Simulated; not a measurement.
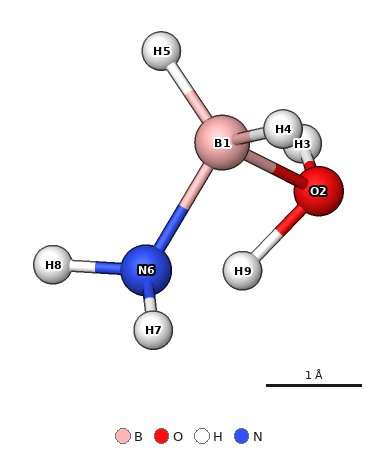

**Figure 1.** The input geometry (ball-and-stick view, seen at a tilt; atoms are numbered from 1 in the order of the input).

**Molecular dynamics of BNH6O (part 1 of 3)**

- system: BNH6O
- method: RKS PBE/def2-SVP

It belongs to a series of runs on one base structure; here: dynamics from the highest image of the converged band. Figures and captions count atoms from 1; the log counts them from 0 in places.

## Log
```
Engine: dft, aarch64-unknown-linux-gnu
Functional definition: PBE
  parameter kappa = 0.804
  parameter beta = 0.06672455060314922
  exchange = pbe_x(kappa = kappa, mu = beta*pi^2/3)
  correlation = pbe_c(beta = beta)
817 factors; their error is unknown
mean field evaluation 1: about -4294.4986 eV, gradient 6.4e1 eV
mean field evaluation 2: about -4277.1131 eV, gradient 1.1e2 eV
mean field evaluation 4: about -4302.8947 eV, gradient 3.7e0 eV
mean field evaluation 8: about -4302.9286 eV, gradient 1.3e-1 eV
mean field evaluation 16: about -4302.8982 eV, gradient 5.8e-5 eV
mean field -4302.89815676 eV, -158.1285906517 hartree, gradient 5.8e-5 eV, S^2 0.000000; 0 other end points of the search recorded, 0 dependent functions left out
the calculation of the forces begins
reference -4302.89818826 eV, -158.1285918092 hartree; 13, 13 occupied and 59, 59 virtual orbitals, 817 factors
md step     0: t =     0.00 fs  T =   100.0 K  F+E_penalty+E_count = -4302.89815676 eV  E_kin = 0.090482 eV  conserved = -4302.80767476 eV  (26 SCF iters)
these checks for a lower state are left out or cut short: starts, cluster_reference, orbital_swaps, neighbouring_geometries, increment
817 factors; their error is unknown
mean field -4302.89592100 eV, -158.1285084890 hartree, gradient 1.1e-5 eV, S^2 0.000000; 0 other end points of the search recorded, 0 dependent functions left out
the calculation of the forces begins
reference -4302.89595249 eV, -158.1285096465 hartree; 13, 13 occupied and 59, 59 virtual orbitals, 817 factors
md step     1: t =     0.50 fs  T =    97.6 K  F+E_penalty+E_count = -4302.89592100 eV  E_kin = 0.088280 eV  conserved = -4302.80764115 eV  (31 SCF iters)
[... from here on the SCF iterations and repeated set-up lines of each step are left out, up to the last step ...]
md step     2: t =     1.00 fs  T =    91.3 K  F+E_penalty+E_count = -4302.89018922 eV  E_kin = 0.082642 eV  conserved = -4302.80754742 eV  (31 SCF iters)
md step     3: t =     1.50 fs  T =    82.9 K  F+E_penalty+E_count = -4302.88242959 eV  E_kin = 0.075001 eV  conserved = -4302.80742821 eV  (30 SCF iters)
md step     4: t =     2.00 fs  T =    74.2 K  F+E_penalty+E_count = -4302.87449842 eV  E_kin = 0.067168 eV  conserved = -4302.80733035 eV  (30 SCF iters)
md step     5: t =     2.50 fs  T =    67.0 K  F+E_penalty+E_count = -4302.86791722 eV  E_kin = 0.060626 eV  conserved = -4302.80729074 eV  (30 SCF iters)
md step     6: t =     3.00 fs  T =    61.9 K  F+E_penalty+E_count = -4302.86330653 eV  E_kin = 0.055989 eV  conserved = -4302.80731768 eV  (30 SCF iters)
md step     7: t =     3.50 fs  T =    58.4 K  F+E_penalty+E_count = -4302.86025728 eV  E_kin = 0.052869 eV  conserved = -4302.80738784 eV  (31 SCF iters)
md step     8: t =     4.00 fs  T =    55.5 K  F+E_penalty+E_count = -4302.85768612 eV  E_kin = 0.050226 eV  conserved = -4302.80746043 eV  (31 SCF iters)
md step     9: t =     4.50 fs  T =    51.9 K  F+E_penalty+E_count = -4302.85446130 eV  E_kin = 0.046963 eV  conserved = -4302.80749879 eV  (31 SCF iters)
md step    10: t =     5.00 fs  T =    47.0 K  F+E_penalty+E_count = -4302.84997306 eV  E_kin = 0.042487 eV  conserved = -4302.80748628 eV  (31 SCF iters)
md step    11: t =     5.50 fs  T =    40.9 K  F+E_penalty+E_count = -4302.84439942 eV  E_kin = 0.036969 eV  conserved = -4302.80743035 eV  (31 SCF iters)
md step    12: t =     6.00 fs  T =    34.5 K  F+E_penalty+E_count = -4302.83859772 eV  E_kin = 0.031242 eV  conserved = -4302.80735609 eV  (31 SCF iters)
md step    13: t =     6.50 fs  T =    29.2 K  F+E_penalty+E_count = -4302.83371766 eV  E_kin = 0.026424 eV  conserved = -4302.80729400 eV  (31 SCF iters)
md step    14: t =     7.00 fs  T =    25.9 K  F+E_penalty+E_count = -4302.83072425 eV  E_kin = 0.023456 eV  conserved = -4302.80726779 eV  (31 SCF iters)
md step    15: t =     7.50 fs  T =    25.1 K  F+E_penalty+E_count = -4302.83002569 eV  E_kin = 0.022740 eV  conserved = -4302.80728579 eV  (31 SCF iters)
md step    16: t =     8.00 fs  T =    26.5 K  F+E_penalty+E_count = -4302.83134004 eV  E_kin = 0.024001 eV  conserved = -4302.80733917 eV  (31 SCF iters)
md step    17: t =     8.50 fs  T =    29.2 K  F+E_penalty+E_count = -4302.83383217 eV  E_kin = 0.026426 eV  conserved = -4302.80740634 eV  (26 SCF iters)
md step    18: t =     9.00 fs  T =    32.0 K  F+E_penalty+E_count = -4302.83645538 eV  E_kin = 0.028995 eV  conserved = -4302.80746066 eV  (31 SCF iters)
md step    19: t =     9.50 fs  T =    34.1 K  F+E_penalty+E_count = -4302.83837057 eV  E_kin = 0.030891 eV  conserved = -4302.80747992 eV  (31 SCF iters)
md step    20: t =    10.00 fs  T =    35.2 K  F+E_penalty+E_count = -4302.83929209 eV  E_kin = 0.031837 eV  conserved = -4302.80745517 eV  (31 SCF iters)
md step    21: t =    10.50 fs  T =    35.6 K  F+E_penalty+E_count = -4302.83961973 eV  E_kin = 0.032223 eV  conserved = -4302.80739680 eV  (31 SCF iters)
md step    22: t =    11.00 fs  T =    36.4 K  F+E_penalty+E_count = -4302.84026738 eV  E_kin = 0.032934 eV  conserved = -4302.80733351 eV  (31 SCF iters)
md step    23: t =    11.50 fs  T =    38.6 K  F+E_penalty+E_count = -4302.84221325 eV  E_kin = 0.034912 eV  conserved = -4302.80730082 eV  (31 SCF iters)
md step    24: t =    12.00 fs  T =    42.7 K  F+E_penalty+E_count = -4302.84595460 eV  E_kin = 0.038633 eV  conserved = -4302.80732198 eV  (31 SCF iters)
md step    25: t =    12.50 fs  T =    48.4 K  F+E_penalty+E_count = -4302.85115748 eV  E_kin = 0.043765 eV  conserved = -4302.80739260 eV  (31 SCF iters)
md step    26: t =    13.00 fs  T =    54.4 K  F+E_penalty+E_count = -4302.85672987 eV  E_kin = 0.049250 eV  conserved = -4302.80748019 eV  (31 SCF iters)
md step    27: t =    13.50 fs  T =    59.4 K  F+E_penalty+E_count = -4302.86131673 eV  E_kin = 0.053775 eV  conserved = -4302.80754183 eV  (31 SCF iters)
md step    28: t =    14.00 fs  T =    62.3 K  F+E_penalty+E_count = -4302.86395779 eV  E_kin = 0.056411 eV  conserved = -4302.80754680 eV  (31 SCF iters)
md step    29: t =    14.50 fs  T =    63.1 K  F+E_penalty+E_count = -4302.86456307 eV  E_kin = 0.057072 eV  conserved = -4302.80749107 eV  (31 SCF iters)
md step    30: t =    15.00 fs  T =    62.5 K  F+E_penalty+E_count = -4302.86398201 eV  E_kin = 0.056585 eV  conserved = -4302.80739670 eV  (31 SCF iters)
md step    31: t =    15.50 fs  T =    62.3 K  F+E_penalty+E_count = -4302.86367058 eV  E_kin = 0.056372 eV  conserved = -4302.80729897 eV  (30 SCF iters)
md step    32: t =    16.00 fs  T =    64.0 K  F+E_penalty+E_count = -4302.86514706 eV  E_kin = 0.057917 eV  conserved = -4302.80723023 eV  (31 SCF iters)
md step    33: t =    16.50 fs  T =    68.8 K  F+E_penalty+E_count = -4302.86948719 eV  E_kin = 0.062279 eV  conserved = -4302.80720781 eV  (31 SCF iters)
md step    34: t =    17.00 fs  T =    77.2 K  F+E_penalty+E_count = -4302.87704832 eV  E_kin = 0.069818 eV  conserved = -4302.80723051 eV  (26 SCF iters)
md step    35: t =    17.50 fs  T =    88.6 K  F+E_penalty+E_count = -4302.88748699 eV  E_kin = 0.080206 eV  conserved = -4302.80728094 eV  (31 SCF iters)
md step    36: t =    18.00 fs  T =   102.4 K  F+E_penalty+E_count = -4302.90002458 eV  E_kin = 0.092690 eV  conserved = -4302.80733440 eV  (30 SCF iters)
md step    37: t =    18.50 fs  T =   117.7 K  F+E_penalty+E_count = -4302.91384263 eV  E_kin = 0.106477 eV  conserved = -4302.80736588 eV  (30 SCF iters)
md step    38: t =    19.00 fs  T =   133.9 K  F+E_penalty+E_count = -4302.92848068 eV  E_kin = 0.121122 eV  conserved = -4302.80735836 eV  (30 SCF iters)
md step    39: t =    19.50 fs  T =   151.2 K  F+E_penalty+E_count = -4302.94410446 eV  E_kin = 0.136794 eV  conserved = -4302.80731033 eV  (30 SCF iters)
md step    40: t =    20.00 fs  T =   170.5 K  F+E_penalty+E_count = -4302.96152738 eV  E_kin = 0.154286 eV  conserved = -4302.80724092 eV  (30 SCF iters)
md step    41: t =    20.50 fs  T =   193.1 K  F+E_penalty+E_count = -4302.98191587 eV  E_kin = 0.174729 eV  conserved = -4302.80718697 eV  (30 SCF iters)
md step    42: t =    21.00 fs  T =   220.0 K  F+E_penalty+E_count = -4303.00622792 eV  E_kin = 0.199037 eV  conserved = -4302.80719062 eV  (30 SCF iters)
md step    43: t =    21.50 fs  T =   251.2 K  F+E_penalty+E_count = -4303.03458687 eV  E_kin = 0.227307 eV  conserved = -4302.80727956 eV  (30 SCF iters)
md step    44: t =    22.00 fs  T =   285.6 K  F+E_penalty+E_count = -4303.06588843 eV  E_kin = 0.258438 eV  conserved = -4302.80745009 eV  (29 SCF iters)
md step    45: t =    22.50 fs  T =   320.7 K  F+E_penalty+E_count = -4303.09788313 eV  E_kin = 0.290220 eV  conserved = -4302.80766299 eV  (30 SCF iters)
md step    46: t =    23.00 fs  T =   353.6 K  F+E_penalty+E_count = -4303.12778776 eV  E_kin = 0.319936 eV  conserved = -4302.80785211 eV  (30 SCF iters)
md step    47: t =    23.50 fs  T =   381.7 K  F+E_penalty+E_count = -4303.15328252 eV  E_kin = 0.345341 eV  conserved = -4302.80794109 eV  (30 SCF iters)
md step    48: t =    24.00 fs  T =   404.2 K  F+E_penalty+E_count = -4303.17360884 eV  E_kin = 0.365736 eV  conserved = -4302.80787270 eV  (30 SCF iters)
md step    49: t =    24.50 fs  T =   422.9 K  F+E_penalty+E_count = -4303.19031856 eV  E_kin = 0.382667 eV  conserved = -4302.80765174 eV  (30 SCF iters)
md step    50: t =    25.00 fs  T =   441.7 K  F+E_penalty+E_count = -4303.20705962 eV  E_kin = 0.399677 eV  conserved = -4302.80738267 eV  (30 SCF iters)
md step    51: t =    25.50 fs  T =   465.0 K  F+E_penalty+E_count = -4303.22794576 eV  E_kin = 0.420701 eV  conserved = -4302.80724441 eV  (30 SCF iters)
md step    52: t =    26.00 fs  T =   494.7 K  F+E_penalty+E_count = -4303.25496951 eV  E_kin = 0.447593 eV  conserved = -4302.80737601 eV  (27 SCF iters)
md step    53: t =    26.50 fs  T =   528.7 K  F+E_penalty+E_count = -4303.28609521 eV  E_kin = 0.478341 eV  conserved = -4302.80775462 eV  (30 SCF iters)
md step    54: t =    27.00 fs  T =   560.9 K  F+E_penalty+E_count = -4303.31568825 eV  E_kin = 0.507493 eV  conserved = -4302.80819557 eV  (30 SCF iters)
md step    55: t =    27.50 fs  T =   584.4 K  F+E_penalty+E_count = -4303.33724132 eV  E_kin = 0.528759 eV  conserved = -4302.80848277 eV  (30 SCF iters)
md step    56: t =    28.00 fs  T =   594.7 K  F+E_penalty+E_count = -4303.34656082 eV  E_kin = 0.538059 eV  conserved = -4302.80850195 eV  (30 SCF iters)
md step    57: t =    28.50 fs  T =   591.5 K  F+E_penalty+E_count = -4303.34350375 eV  E_kin = 0.535228 eV  conserved = -4302.80827546 eV  (30 SCF iters)
md step    58: t =    29.00 fs  T =   578.9 K  F+E_penalty+E_count = -4303.33171044 eV  E_kin = 0.523800 eV  conserved = -4302.80790996 eV  (30 SCF iters)
md step    59: t =    29.50 fs  T =   563.1 K  F+E_penalty+E_count = -4303.31700682 eV  E_kin = 0.509474 eV  conserved = -4302.80753279 eV  (30 SCF iters)
md step    60: t =    30.00 fs  T =   550.6 K  F+E_penalty+E_count = -4303.30542851 eV  E_kin = 0.498179 eV  conserved = -4302.80724996 eV  (30 SCF iters)
md step    61: t =    30.50 fs  T =   546.4 K  F+E_penalty+E_count = -4303.30153485 eV  E_kin = 0.494407 eV  conserved = -4302.80712797 eV  (30 SCF iters)
md step    62: t =    31.00 fs  T =   552.7 K  F+E_penalty+E_count = -4303.30732807 eV  E_kin = 0.500138 eV  conserved = -4302.80719050 eV  (30 SCF iters)
md step    63: t =    31.50 fs  T =   568.6 K  F+E_penalty+E_count = -4303.32186139 eV  E_kin = 0.514439 eV  conserved = -4302.80742259 eV  (30 SCF iters)
md step    64: t =    32.00 fs  T =   589.9 K  F+E_penalty+E_count = -4303.34148857 eV  E_kin = 0.533713 eV  conserved = -4302.80777600 eV  (30 SCF iters)
md step    65: t =    32.50 fs  T =   610.6 K  F+E_penalty+E_count = -4303.36066285 eV  E_kin = 0.552488 eV  conserved = -4302.80817454 eV  (29 SCF iters)
md step    66: t =    33.00 fs  T =   624.1 K  F+E_penalty+E_count = -4303.37322348 eV  E_kin = 0.564714 eV  conserved = -4302.80850916 eV  (30 SCF iters)
md step    67: t =    33.50 fs  T =   625.0 K  F+E_penalty+E_count = -4303.37418283 eV  E_kin = 0.565540 eV  conserved = -4302.80864331 eV  (28 SCF iters)
md step    68: t =    34.00 fs  T =   611.6 K  F+E_penalty+E_count = -4303.36185683 eV  E_kin = 0.553400 eV  conserved = -4302.80845703 eV  (30 SCF iters)
md step    69: t =    34.50 fs  T =   587.6 K  F+E_penalty+E_count = -4303.33958941 eV  E_kin = 0.531644 eV  conserved = -4302.80794588 eV  (28 SCF iters)
md step    70: t =    35.00 fs  T =   561.8 K  F+E_penalty+E_count = -4303.31559697 eV  E_kin = 0.508284 eV  conserved = -4302.80731248 eV  (28 SCF iters)
md step    71: t =    35.50 fs  T =   544.7 K  F+E_penalty+E_count = -4303.29973727 eV  E_kin = 0.492828 eV  conserved = -4302.80690973 eV  (26 SCF iters)
md step    72: t =    36.00 fs  T =   542.9 K  F+E_penalty+E_count = -4303.29820881 eV  E_kin = 0.491215 eV  conserved = -4302.80699396 eV  (28 SCF iters)
md step    73: t =    36.50 fs  T =   555.1 K  F+E_penalty+E_count = -4303.30978666 eV  E_kin = 0.502286 eV  conserved = -4302.80750049 eV  (28 SCF iters)
md step    74: t =    37.00 fs  T =   573.2 K  F+E_penalty+E_count = -4303.32675636 eV  E_kin = 0.518657 eV  conserved = -4302.80809948 eV  (28 SCF iters)
md step    75: t =    37.50 fs  T =   587.2 K  F+E_penalty+E_count = -4303.33977277 eV  E_kin = 0.531307 eV  conserved = -4302.80846609 eV  (28 SCF iters)
md step    76: t =    38.00 fs  T =   590.5 K  F+E_penalty+E_count = -4303.34280861 eV  E_kin = 0.534333 eV  conserved = -4302.80847535 eV  (28 SCF iters)
md step    77: t =    38.50 fs  T =   582.5 K  F+E_penalty+E_count = -4303.33525899 eV  E_kin = 0.527063 eV  conserved = -4302.80819596 eV  (28 SCF iters)
md step    78: t =    39.00 fs  T =   567.3 K  F+E_penalty+E_count = -4303.32109470 eV  E_kin = 0.513313 eV  conserved = -4302.80778195 eV  (28 SCF iters)
md step    79: t =    39.50 fs  T =   551.7 K  F+E_penalty+E_count = -4303.30656580 eV  E_kin = 0.499182 eV  conserved = -4302.80738349 eV  (28 SCF iters)
md step    80: t =    40.00 fs  T =   542.3 K  F+E_penalty+E_count = -4303.29783023 eV  E_kin = 0.490721 eV  conserved = -4302.80710967 eV  (28 SCF iters)
md step    81: t =    40.50 fs  T =   543.9 K  F+E_penalty+E_count = -4303.29916495 eV  E_kin = 0.492142 eV  conserved = -4302.80702320 eV  (28 SCF iters)
md step    82: t =    41.00 fs  T =   557.9 K  F+E_penalty+E_count = -4303.31191480 eV  E_kin = 0.504771 eV  conserved = -4302.80714385 eV  (28 SCF iters)
md step    83: t =    41.50 fs  T =   582.1 K  F+E_penalty+E_count = -4303.33415430 eV  E_kin = 0.526702 eV  conserved = -4302.80745237 eV  (29 SCF iters)
md step    84: t =    42.00 fs  T =   611.3 K  F+E_penalty+E_count = -4303.36102416 eV  E_kin = 0.553137 eV  conserved = -4302.80788725 eV  (29 SCF iters)
md step    85: t =    42.50 fs  T =   638.2 K  F+E_penalty+E_count = -4303.38578404 eV  E_kin = 0.577449 eV  conserved = -4302.80833541 eV  (28 SCF iters)
md step    86: t =    43.00 fs  T =   655.4 K  F+E_penalty+E_count = -4303.40168075 eV  E_kin = 0.593049 eV  conserved = -4302.80863212 eV  (28 SCF iters)
md step    87: t =    43.50 fs  T =   658.6 K  F+E_penalty+E_count = -4303.40454017 eV  E_kin = 0.595935 eV  conserved = -4302.80860536 eV  (28 SCF iters)
md step    88: t =    44.00 fs  T =   648.9 K  F+E_penalty+E_count = -4303.39530378 eV  E_kin = 0.587114 eV  conserved = -4302.80818946 eV  (28 SCF iters)
md step    89: t =    44.50 fs  T =   633.5 K  F+E_penalty+E_count = -4303.38077695 eV  E_kin = 0.573223 eV  conserved = -4302.80755401 eV  (28 SCF iters)
md step    90: t =    45.00 fs  T =   623.0 K  F+E_penalty+E_count = -4303.37083012 eV  E_kin = 0.563744 eV  conserved = -4302.80708602 eV  (26 SCF iters)
md step    91: t =    45.50 fs  T =   624.9 K  F+E_penalty+E_count = -4303.37255494 eV  E_kin = 0.565430 eV  conserved = -4302.80712515 eV  (28 SCF iters)
md step    92: t =    46.00 fs  T =   638.4 K  F+E_penalty+E_count = -4303.38529393 eV  E_kin = 0.577634 eV  conserved = -4302.80765970 eV  (28 SCF iters)
md step    93: t =    46.50 fs  T =   654.8 K  F+E_penalty+E_count = -4303.40082799 eV  E_kin = 0.592498 eV  conserved = -4302.80833044 eV  (27 SCF iters)
md step    94: t =    47.00 fs  T =   663.0 K  F+E_penalty+E_count = -4303.40865779 eV  E_kin = 0.599917 eV  conserved = -4302.80874039 eV  (28 SCF iters)
md step    95: t =    47.50 fs  T =   655.7 K  F+E_penalty+E_count = -4303.40200816 eV  E_kin = 0.593287 eV  conserved = -4302.80872143 eV  (27 SCF iters)
md step    96: t =    48.00 fs  T =   632.4 K  F+E_penalty+E_count = -4303.38060379 eV  E_kin = 0.572251 eV  conserved = -4302.80835328 eV  (28 SCF iters)
md step    97: t =    48.50 fs  T =   598.8 K  F+E_penalty+E_count = -4303.34968198 eV  E_kin = 0.541845 eV  conserved = -4302.80783659 eV  (28 SCF iters)
md step    98: t =    49.00 fs  T =   563.3 K  F+E_penalty+E_count = -4303.31700845 eV  E_kin = 0.509641 eV  conserved = -4302.80736758 eV  (28 SCF iters)
md step    99: t =    49.50 fs  T =   533.5 K  F+E_penalty+E_count = -4303.28980532 eV  E_kin = 0.482731 eV  conserved = -4302.80707456 eV  (28 SCF iters)
md step   100: t =    50.00 fs  T =   514.6 K  F+E_penalty+E_count = -4303.27265739 eV  E_kin = 0.465652 eV  conserved = -4302.80700531 eV  (28 SCF iters)
md step   101: t =    50.50 fs  T =   507.9 K  F+E_penalty+E_count = -4303.26666499 eV  E_kin = 0.459520 eV  conserved = -4302.80714533 eV  (28 SCF iters)
md step   102: t =    51.00 fs  T =   510.8 K  F+E_penalty+E_count = -4303.26962031 eV  E_kin = 0.462178 eV  conserved = -4302.80744213 eV  (27 SCF iters)
md step   103: t =    51.50 fs  T =   518.4 K  F+E_penalty+E_count = -4303.27684806 eV  E_kin = 0.469029 eV  conserved = -4302.80781880 eV  (29 SCF iters)
md step   104: t =    52.00 fs  T =   524.2 K  F+E_penalty+E_count = -4303.28249279 eV  E_kin = 0.474322 eV  conserved = -4302.80817121 eV  (28 SCF iters)
md step   105: t =    52.50 fs  T =   522.6 K  F+E_penalty+E_count = -4303.28124349 eV  E_kin = 0.472877 eV  conserved = -4302.80836674 eV  (27 SCF iters)
md step   106: t =    53.00 fs  T =   510.8 K  F+E_penalty+E_count = -4303.27042293 eV  E_kin = 0.462144 eV  conserved = -4302.80827937 eV  (28 SCF iters)
md step   107: t =    53.50 fs  T =   490.6 K  F+E_penalty+E_count = -4303.25182716 eV  E_kin = 0.443948 eV  conserved = -4302.80787933 eV  (27 SCF iters)
md step   108: t =    54.00 fs  T =   469.3 K  F+E_penalty+E_count = -4303.23196626 eV  E_kin = 0.424639 eV  conserved = -4302.80732760 eV  (28 SCF iters)
md step   109: t =    54.50 fs  T =   455.9 K  F+E_penalty+E_count = -4303.21943559 eV  E_kin = 0.412487 eV  conserved = -4302.80694880 eV  (27 SCF iters)
md step   110: t =    55.00 fs  T =   456.4 K  F+E_penalty+E_count = -4303.22000735 eV  E_kin = 0.412993 eV  conserved = -4302.80701466 eV  (28 SCF iters)
md step   111: t =    55.50 fs  T =   469.9 K  F+E_penalty+E_count = -4303.23264482 eV  E_kin = 0.425138 eV  conserved = -4302.80750665 eV  (27 SCF iters)
md step   112: t =    56.00 fs  T =   488.1 K  F+E_penalty+E_count = -4303.24979497 eV  E_kin = 0.441673 eV  conserved = -4302.80812192 eV  (28 SCF iters)
md step   113: t =    56.50 fs  T =   501.0 K  F+E_penalty+E_count = -4303.26186076 eV  E_kin = 0.453339 eV  conserved = -4302.80852196 eV  (28 SCF iters)
md step   114: t =    57.00 fs  T =   501.5 K  F+E_penalty+E_count = -4303.26232394 eV  E_kin = 0.453768 eV  conserved = -4302.80855561 eV  (27 SCF iters)
```

The PBE/def2-SVP dynamics run behind this (9 atoms in its input) took 5.3 min of wall time on one thread of Arm Neoverse V1, with a peak memory of 0.11 GiB. Launch command: `dft run input.yaml --threads 1 --pin off --max-ram 2048MiB --backend cpu --events-out ev --progress --plain --runs-dir out`. The host was shared, and the program was a development build.
